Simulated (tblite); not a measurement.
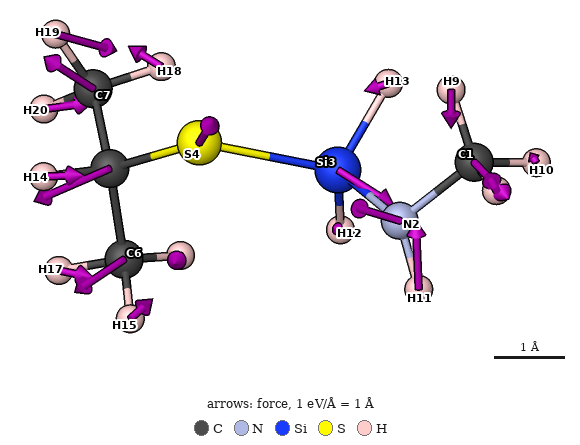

Starting geometry of C4H13NSSi with the computed forces as purple arrows. A ball-and-stick model, seen at a tilt.

Theory: GFN2-xTB geometry optimisation, gas phase (tblite). 

**What follows when this structure is relaxed?**

It isn't relaxed: the largest force vector, on the N atom, is 1.61 eV/Å. The final displacements have little in common with the starting forces (cosine between the two patterns 0.20). After 210 geometry steps the energy has fallen by 16.2 kcal/mol. The atom that moves furthest after the best rigid fit is an H atom (1.91 Å). By element the largest moves are H 1.91 Å, S 0.86 Å, N 0.76 Å, C 0.42 Å, Si 0.28 Å. Near-neighbour distances that change, for instance: N–Si 1.779 → 1.705 Å, C–S 1.793 → 1.838 Å, C–H 1.125 → 1.087 Å, H–N 1.036 → 1.009 Å. Bond angles that change, for instance: Si–S–C 114.9° → 105.1°, C–N–Si 113.3° → 122.7°, C–C–H 104.5° → 110.5°. Among other motions, groups turn about N–Si by about 80°, S–Si by about 45°, C–C by about 20°.

The GFN2-xTB geometry optimisation behind this (20 atoms in its input) needed 1.9 s on one thread of Arm Neoverse V1, with a peak memory of 0.17 GiB. The host was shared with other jobs.
